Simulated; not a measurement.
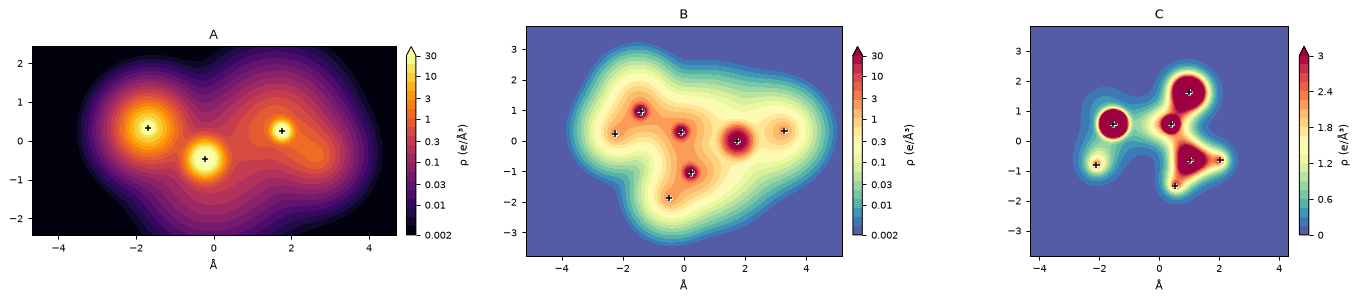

The total electron density of 3 systems, each on a plane through atoms (crosses mark nuclei in the plane).

Theory: RKS PBE0-D4/def2-TZVPP.

System 1: C3H5Al, the plane of atoms C3, C2 and Al4. Geometry: PBE0-D4/def2-TZVP.

```yaml
atoms:
  - { symbol: C, position_ang: [0.1034, 1.1245, -0.8525] }
  - { symbol: C, position_ang: [0.1242, -0.1553, -0.1032] }
  - { symbol: C, position_ang: [-0.5983, -0.5418, 0.9934] }
  - { symbol: Al, position_ang: [0.5429, -1.8862, 0.4439] }
  - { symbol: H, position_ang: [-0.1525, 0.9510, -1.9018] }
  - { symbol: H, position_ang: [-0.6135, 1.8386, -0.4322] }
  - { symbol: H, position_ang: [1.0953, 1.5858, -0.8518] }
  - { symbol: H, position_ang: [1.2454, -3.2926, 0.4557] }
  - { symbol: H, position_ang: [-1.3432, 0.0548, 1.5219] }
```

System 2: AlBClFH2, the plane of atoms B1, Al2 and F3. Geometry: PBE0-D4/def2-TZVP.

```tsv
atom	x (Å)	y (Å)	z (Å)
B	-0.4107	0.9212	-0.3569
Al	-0.0789	-0.8631	0.7079
F	1.3339	-1.6878	1.0608
Cl	-0.0857	-2.5619	-1.4621
H	-1.4413	1.5477	-0.3081
H	1.0678	-2.8249	-0.9530
```

System 3: CH5NOSi, the plane of atoms H8, N4 and H9. The reactant side of a reaction path; geometry: PBE0-D4/def2-TZVP.

```xyz
9

H    -0.7933   -0.3039   -2.1926
Si    0.3122   -0.3625   -1.2079
C    -0.4672   -0.2774    0.5479
N    -0.1122    0.7390    1.3690
O    -1.2593   -1.1410    0.8725
H     1.0365   -1.6505   -1.3151
H     1.2573    0.7647   -1.4489
H     0.5437    1.4429    1.0838
H    -0.5177    0.7887    2.2913
```

Match each panel to its system.

Panel A is system 2, AlBClFH2: the plane holds B, Al and F. Al–F (1.67 Å): ρ at the midpoint is about 0.85 e/Å³. Panel B is system 1, C3H5Al: the plane holds C, Al and H. C–C (1.37 Å): the density is about 2.2 e/Å³ at the midpoint. Panel C is system 3, CH5NOSi: the plane holds Si, C, N, O and H. C–O (1.22 Å): ρ is about 3.3 e/Å³ halfway.

Cost: 3 timed runs behind this (PBE0-D4/def2-TZVPP; inputs of 6 to 9 atoms) took 0.95 to 2.1 s of wall time each, on 2 to 4 threads of various AMD EPYC, Arm Neoverse and Intel Xeon processors. Launch command of the longest: `dft run in.yaml --threads 2 --pin off --events-out ev --progress --plain --max-ram 4352MiB`. The hosts were shared with other jobs. The program was a development build.
